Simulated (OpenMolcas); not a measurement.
# A workflow on BCl (SMILES [B]Cl)

Wanted: a single-point energy (singlet BCl, HF/ANO-R0), then a single-point energy (singlet BCl, CASSCF(2,2)/ANO-R1), then a single-point energy (singlet BCl, CASPT2(2,2)/ANO-R1), then the energy (doublet BCl+, CASPT2(1,2)/ANO-R1) of BCl. 

The results are computed with OpenMolcas 26.06.

### 1 The system as given

The species is BCl (2 atoms), meant as a singlet with charge 0. SMILES: `[B]Cl`. Geometry: relaxed at GFN2-xTB.

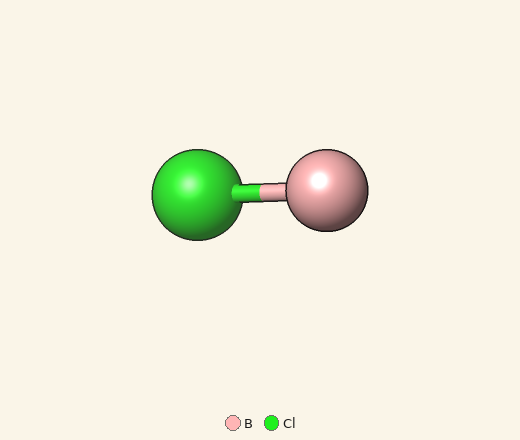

The structure, seen from a chosen angle (boron pink, chlorine green).

### 2 The energy at HF/ANO-R0 (sfX2C) (run 1)

File step1.inp:

```
&GATEWAY
Coord
2
angstrom
B        0.000000       0.000000       0.000000
Cl       0.000000       0.000000       1.578530
Basis = ANO-R0
Group = NoSym
&SEWARD
&SCF
PrOrbitals = 1 1
```

On the command line:

```console
$ export MOLCAS_MEM=1860
$ pymolcas step1.inp > step1.log
```

Log:

```text
--- Start Module: gateway ---
[...]
--- Stop Module: gateway /rc=_RC_ALL_IS_WELL_ ---
--- Start Module: seward ---
[...]
      Basis functions           14
--- Stop Module: seward /rc=_RC_ALL_IS_WELL_ ---
--- Start Module: scf ---
[...]
       Convergence after   9 Iterations
[...]
::    Total SCF energy                               -485.4491615915
[...]
      Total spin, S                                     0.0000000000
[...]
      Total electronic charge=   22.000000
      Total            charge=   -0.000000
[...]
      Dipole Moment (debye):
      Origin of the operator (angstrom)=    0.0000    0.0000    1.2006
                   X= -7.6955E-14               Y= -5.5502E-15               Z=  1.8826E+00           Total=  1.8826E+00
      Quadrupole Moment (debye*angstrom):
[...]
--- Stop Module: scf /rc=_RC_ALL_IS_WELL_ ---
[...]
```

Run time: 1.6 s. Hardware: 1 thread of Arm Neoverse V2, shared host; peak memory 0.37 GiB.

### 3 A single-point energy at CASSCF(2,2)/ANO-R1 (sfX2C, RICD fitting) (run 2)

File step2.input:

```
&gateway
 coord
 2
 angstrom
 B        0.000000       0.000000       0.000000
 Cl       0.000000       0.000000       1.578530
 basis
 ANO-R0
 group
 NoSym

&seward

&rasscf
 fileorb
 $CurrDir/step1.ScfOrb
 spin
 1
 nactel
 2 0 0
 inactive
 10
 ras2
 2
 orblisting
 Nothing
>>> COPY $Project.RunFile RUNFIL1
>>> COPY $Project.RasOrb INPORB

&gateway
 coord
 2
 angstrom
 B        0.000000       0.000000       0.000000
 Cl       0.000000       0.000000       1.578530
 basis
 ANO-R1
 group
 NoSym
 ricd

&seward
>>> COPY $Project.RunFile RUNFIL2

&expbas

&rasscf
 fileorb
 $Project.ExpOrb
 spin
 1
 nactel
 2 0 0
 inactive
 10
 ras2
 2
 orblisting
 Nothing
 orbappear
 Compact
```

On the command line:

```console
$ export MOLCAS_MEM=1860
$ pymolcas step2.input > step2.log
```

Log:

```text
--- Start Module: gateway ---
[...]
      Basis functions           14
[...]
      Number of active orbitals                  2
[...]
      Spin quantum number                      0.0
[...]
      Active orbitals                            2
[...]
      Number of CSFs                             3
[...]
      Number of root(s) required                 1
[...]
      Convergence after 10 iterations
[...]
      printout of CI-coefficients larger than  0.05 for root  1
      energy=    -485.463507
      conf/sym  11     Coeff  Weight
             1  20   0.98338 0.96703
             3  02  -0.18156 0.03297
      Natural orbitals and occupation numbers for root  1
      sym 1:   1.934069   0.065931
      ************************************************************************************************************************
      *                                                    Final results                                                     *
[...]
::    RASSCF root number  1 Total energy:   -485.46350655
[...]
      Basis functions           32
[...]
      Convergence after 10 iterations
[...]
      Natural orbitals and occupation numbers for root  1
      sym 1:   1.922917   0.077083
      ************************************************************************************************************************
      *                                                    Final results                                                     *
[...]
::    RASSCF root number  1 Total energy:   -485.57706486
[...]
      Total electronic charge=   22.000000
      Total            charge=   -0.000000
[...]
      Dipole Moment (debye):
      Origin of the operator (angstrom)=    0.0000    0.0000    1.2006
                   X=  1.7808E-13               Y=  6.1445E-13               Z=  2.1885E+00           Total=  2.1885E+00
      Quadrupole Moment (debye*angstrom):
[...]
```

It took 3.9 s on 1 thread of Arm Neoverse V2, shared host; peak memory 0.37 GiB.

Run 3 isn't shown in full; the table further down has it.

### 4 The doublet cation: a single-point energy at CASPT2(1,2)/ANO-R1 (sfX2C, RICD fitting, ipea shift 0.25 Eh, pt2 variant SS) (run 4)

File step4.input:

```
>>> EXPORT MOLCAS_PRINT=2
&GATEWAY
Coord
2
angstrom
B        0.000000       0.000000       0.000000
Cl       0.000000       0.000000       1.578530
Basis = ANO-R1
Group = NoSym
RICD
&SEWARD
&RASSCF
FileOrb = $CurrDir/step2.RasOrb
Spin = 2
Nactel = 1 0 0
Inactive = 10
Ras2 = 2
OrbListing = Nothing
OrbAppear = Compact
&CASPT2
Imaginary = 0.2
```

On the command line:

```console
$ export MOLCAS_MEM=1860
$ pymolcas step4.input > step4.log
```

Log:

```text
--- Start Module: gateway ---
[...]
--- Stop Module: gateway /rc=_RC_ALL_IS_WELL_ ---
[...]
      Basis functions           32
[...]
--- Start Module: rasscf ---
[...]
      Number of active orbitals                  2
[...]
      Spin quantum number                      0.5
[...]
      Active orbitals                            2
[...]
      Number of CSFs                             2
[...]
      Number of root(s) required                 1
[...]
      Convergence after 15 iterations
[...]
      printout of CI-coefficients larger than  0.05 for root  1
      energy=    -485.246377
      conf/sym  11     Coeff  Weight
             1  u0   1.00000 1.00000
      Natural orbitals and occupation numbers for root  1
      sym 1:   1.000000   0.000000
      ************************************************************************************************************************
      *                                                    Final results                                                     *
[...]
::    RASSCF root number  1 Total energy:   -485.24637693
[...]
      Total electronic charge=   21.000000
      Total            charge=    1.000000
[...]
      Dipole Moment (debye):
      Origin of the operator (angstrom)=    0.0000    0.0000    1.2006
                   X=  2.2170E-13               Y=  4.3601E-13               Z= -3.0705E+00           Total=  3.0705E+00
      Center of Charge (angstrom)
[...]
--- Stop Module: rasscf /rc=_RC_ALL_IS_WELL_ ---
--- Start Module: caspt2 ---
[...]
      E2 (Variational):          -0.1780893510
      Total energy:            -485.4244662764
[...]
      Reference weight:           0.92694
[...]
::    CASPT2 Root  1     Total energy:   -485.42446628
[...]
--- Stop Module: caspt2 /rc=_RC_ALL_IS_WELL_ ---
[...]
```

It took 2.5 s on 1 thread of Arm Neoverse V2, shared host; peak memory 0.082 GiB.

### 5 The series

```
run                                                                         level  integral approximation      active rule  partner  energy (Eh)  dipole moment (D) of the reference  wall time
  1                                                             HF/ANO-R0 (sfX2C)                    none                –     base  -485.449162                                1.88      1.6 s
  2                                      CASSCF(2,2)/ANO-R1 (sfX2C, RICD fitting)                    RICD  frontier window     base  -485.577065                                2.19      3.9 s
  3  CASPT2(2,2)/ANO-R1 (sfX2C, RICD fitting, ipea shift 0.25 Eh, pt2 variant SS)                    RICD  frontier window     base  -485.766747                                2.19      2.2 s
  4  CASPT2(1,2)/ANO-R1 (sfX2C, RICD fitting, ipea shift 0.25 Eh, pt2 variant SS)                    RICD  frontier window   cation  -485.424466                                   –      2.5 s
```

### 6 What came out

| quantity | value |
| --- | --- |
| doublet cation: total energy | -485.42447 Eh |
| vertical ionisation energy (to the doublet cation) | 9.314 eV |

**Reading.** Removing an electron at fixed nuclei costs 9.31 eV (899 kJ/mol). In run 1 the basis is minimal, so the values are rough. All runs together took 10 s, the longest 3.9 s.
